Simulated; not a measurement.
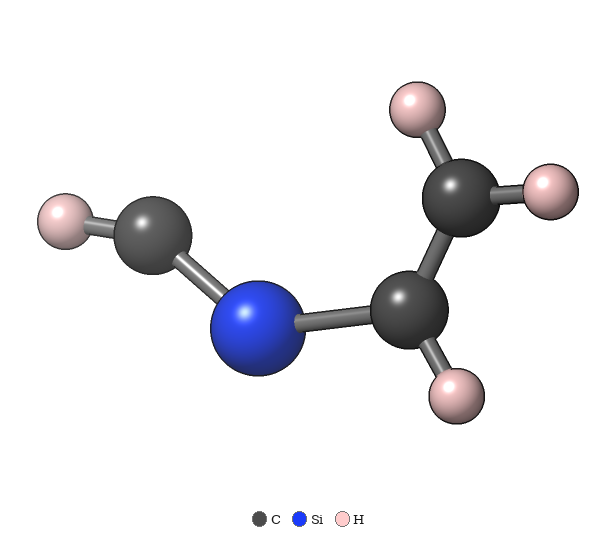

Computed geometry: PBE0-D4/def2-TZVP optimisation. No frequency run is at hand to confirm it as a minimum. Properties computed with RKS PBE0-D4/def2-TZVPP.

### Estimate the dispersion correction.

−13.4 kJ/mol.

### Give the HOMO–LUMO gap at this level.

3.86 eV.

### Give the HOMO energy (Kohn–Sham orbital) at this level.

−6.32 eV.

Time and hardware: the PBE0-D4/def2-TZVPP run behind this (8 atoms in its input) needed 2 s of wall time on 2 threads of AMD EPYC 7B13. The host was shared, and the program was a development build.
